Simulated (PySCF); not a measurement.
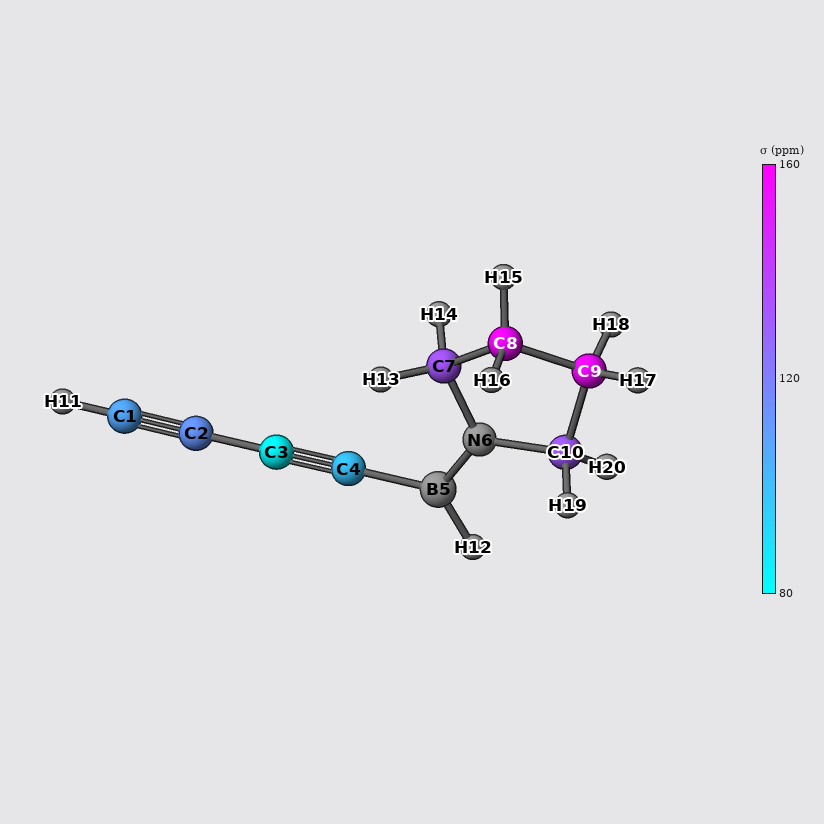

Atoms are coloured by their isotropic NMR shieldings (C only, the others grey). The geometry was computed by an optimisation with GFN2-xTB. No frequency run is at hand to confirm it as a minimum. Level of theory: GIAO PBE0/pcSseg-1 NMR shielding, non-relativistic, gas phase (PySCF 2.14.0).

Give the isotropic NMR shieldings of the C atoms atom by atom.

```
atom  σ (ppm)
  C1    106.6
  C2    112.8
  C3     81.3
  C4     98.4
  C7    132.7
  C8    156.7
  C9    156.2
 C10    131.3
```

The geometry is semi-empirical. Around B such bond lengths and angles can be off by a tenth of an ångström or more and by several degrees, and values that hang on the shape move with them.

The PBE0/pcSseg-1 NMR shielding run behind this (20 atoms in its input) took 1.8 min on one thread of Intel Xeon at 2.5 GHz, with a peak memory of 1 GiB. The host was shared with other jobs.
